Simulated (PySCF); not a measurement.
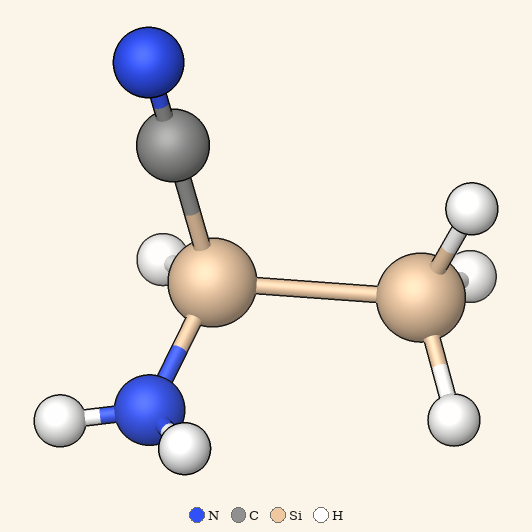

Computed geometry: PBE0-D3(BJ)/def2-SVP optimisation. No frequency run is at hand to confirm it as a minimum.

Give the structural formula.

SMILES: N#C[Si@H](N)[SiH3]

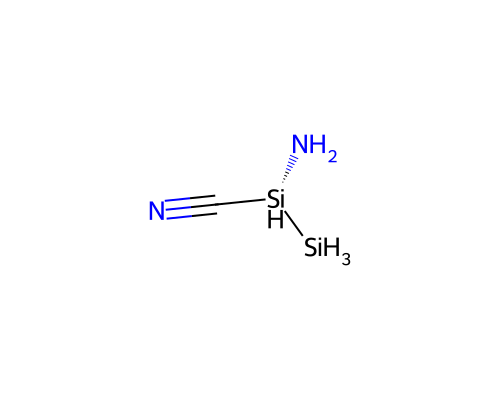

The PBE0-D3(BJ)/def2-SVP geometry optimisation behind this (11 atoms in its input) took 20 s of wall time on one thread (processor not recorded).
